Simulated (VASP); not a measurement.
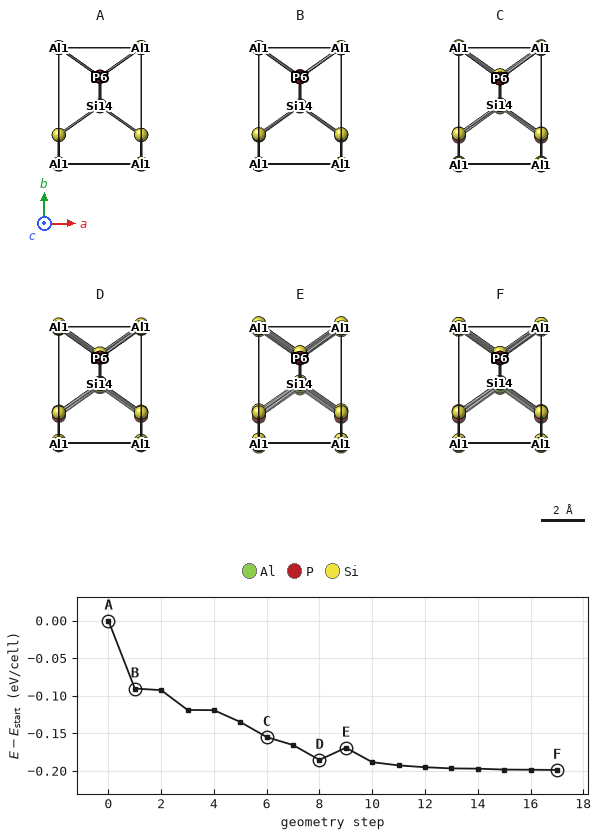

Frames of a relaxation of an interface cell of composition AlSi₂P, marked on the history of the run. The picture is a ball-and-stick view of the cell of the calculation, seen along the c axis.

The run lets cell and atoms move.

Level of theory: Kohn-Sham DFT of a periodic cell, PBE, VASP PAW PBE potentials, recommended in VASP 6.6.1.

The input:
```
SYSTEM = AlSi2P
PREC     = Accurate       ! precision mode
ENCUT    = 600            ! plane-wave cutoff, eV
EDIFF    = 1E-6           ! SCF threshold, eV
ISMEAR   = 0              ! smearing method
SIGMA    = 0.05           ! smearing width, eV
LREAL    = .False.        ! projectors in reciprocal space
LASPH    = .True.         ! aspherical terms in the spheres
NELM     = 60             ! most SCF steps
ALGO     = Normal         ! electronic algorithm
ISIF     = 3              ! what is computed and relaxed
LWAVE    = .False.        ! write WAVECAR
LCHARG   = .False.        ! write CHGCAR
GGA      = PE             ! functional
IBRION   = 2              ! ionic algorithm
NSW      = 40             ! ionic steps
EDIFFG   = -0.02          ! ionic threshold
LATTICE_CONSTRAINTS= .FALSE. .FALSE. .TRUE.
KPAR     = 8
```

Command:
```bash
cat potpaw_PBE.64/Al/POTCAR potpaw_PBE.64/P/POTCAR potpaw_PBE.64/Si/POTCAR > POTCAR
mpirun -np 8 vasp_std > vasp.out
```

**Describe the path.**

The largest move relative to the cell is that of a P atom, 0.13 Å roughly along −b. Largest moves by element: P 0.13 Å, Si 0.13 Å, Al 0.12 Å. Cell: a unchanged at 3.860 Å, b unchanged at 5.458 Å, c 15.439 → 15.600 Å (+1.0 %). Volume +1.0 %. Near-neighbour distances that change, for instance: Al–Si 2.354 → 2.458 Å, P–Si 2.373 → 2.296 Å, Al–P 2.364 → 2.387 Å, Si–Si 2.354 → 2.368 Å. Bond angles that change, for instance: Al–P–Si 109.5° → 113.1°, Al–P–Si 109.8° → 113.0°, Al–P–Al 109.8° → 112.4°. After 17 geometry steps the energy has fallen by 0.199 eV per cell of the calculation. Largest force component: 0.63 eV/Å at the start, 0.016 eV/Å at the end. Pressure: 1.79 GPa at the start and 0.75 GPa at the end. From step 0 to 1: a P atom moves most (0.04 Å), volume +1.1 %, energy −90.3 meV per cell of the calculation. From step 1 to 6: a Si atom moves most (0.07 Å), volume +0.1 %, energy −64.6 meV per cell of the calculation. From step 6 to 8: Al and Si atoms move most (0.04 Å), volume −0.2 %, energy −30.4 meV per cell of the calculation. From step 8 to 9: Al and Si atoms move most (0.06 Å), volume −0.3 %, energy +16.2 meV per cell of the calculation. From step 9 to 17: a Si atom moves most (0.04 Å), volume +0.4 %, energy −29.6 meV per cell of the calculation.

| step | E − E(0), meV/atom | largest force component, eV/Å | pressure, GPa | volume, Å³/atom |
| --- | --- | --- | --- | --- |
| 0 | 0.00 | 0.6324 | 1.79 | 20.328 |
| 1 | -5.64 | 0.3655 | 0.76 | 20.546 |
| 2 | -5.78 | 0.3230 | 0.59 | 20.586 |
| 3 | -7.43 | 0.2139 | 0.78 | 20.537 |
| 4 | -7.45 | 0.2412 | 0.81 | 20.531 |
| 5 | -8.43 | 0.2045 | 0.77 | 20.542 |
| 6 | -9.68 | 0.2586 | 0.64 | 20.574 |
| 7 | -10.35 | 0.2097 | 0.67 | 20.563 |
| 8 | -11.58 | 0.1733 | 0.81 | 20.531 |
| 9 | -10.57 | 0.3850 | 1.12 | 20.466 |
| 10 | -11.77 | 0.1562 | 0.89 | 20.513 |
| 11 | -12.04 | 0.0824 | 0.85 | 20.519 |
| 12 | -12.19 | 0.0679 | 0.79 | 20.529 |
| 13 | -12.29 | 0.0568 | 0.69 | 20.552 |
| 14 | -12.31 | 0.0513 | 0.62 | 20.570 |
| 15 | -12.39 | 0.0269 | 0.68 | 20.556 |
| 16 | -12.40 | 0.0297 | 0.72 | 20.547 |
| 17 | -12.42 | 0.0162 | 0.75 | 20.540 |

Cost: the PBE cell relaxation behind this (16 atoms in its input) took 18 min of wall time on 8 MPI ranks of Intel Xeon Platinum 8259CL (Skylake/Cascade Lake). The host was shared, so the time is rough.
